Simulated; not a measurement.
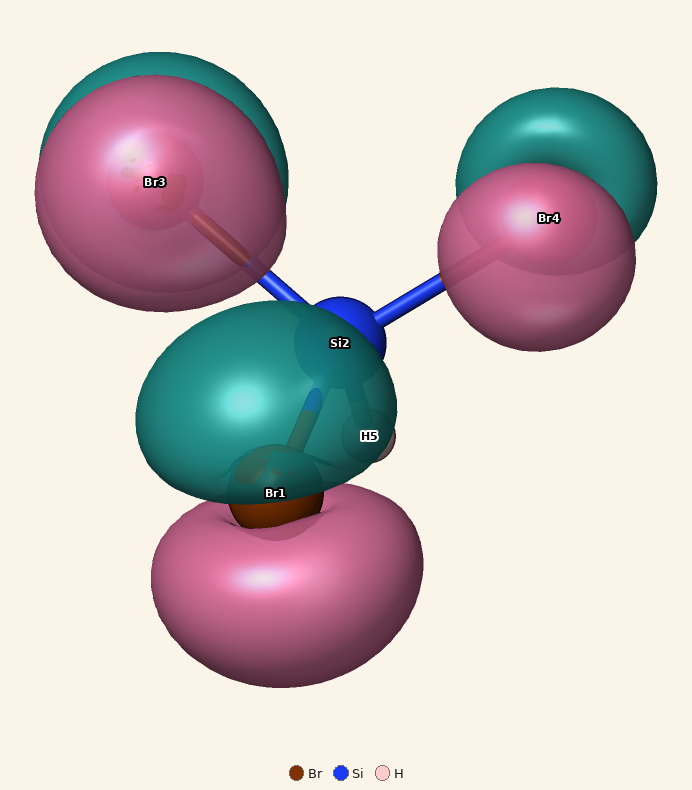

The picture shows: Br3HSi. The HOMO−1 at ±0.1 Å⁻³ᐟ² (teal and pink are the two phases), seen at a tilt.

Geometry: PBE0-D4/def2-TZVP.

These are results of RKS PBE0-D4/def2-TZVPP, not measurements.

```xyz
5

Br    1.1707   -1.2203    1.3545
Si   -0.0859    0.0435    0.0672
Br    1.1385    1.6111   -0.8691
Br   -1.0446   -1.1852   -1.4834
H    -1.1290    0.6773    0.8894
```

**What is the character of this orbital?**

It lies mainly on Br1 (about 50 %), Br3 (about 30 %) and Br4 (about 15 %); largely a combination of lone pairs on Br1, Br3 and Br4. It is one of a degenerate set, so its orientation is arbitrary. Its energy is −8.94 eV.

A run of the PBE0-D4/def2-TZVPP single point behind this (5 atoms in its input) needed 2.8 s of wall time on 4 threads of Intel Xeon Platinum 8488C. The host was shared, and the program was a development build.
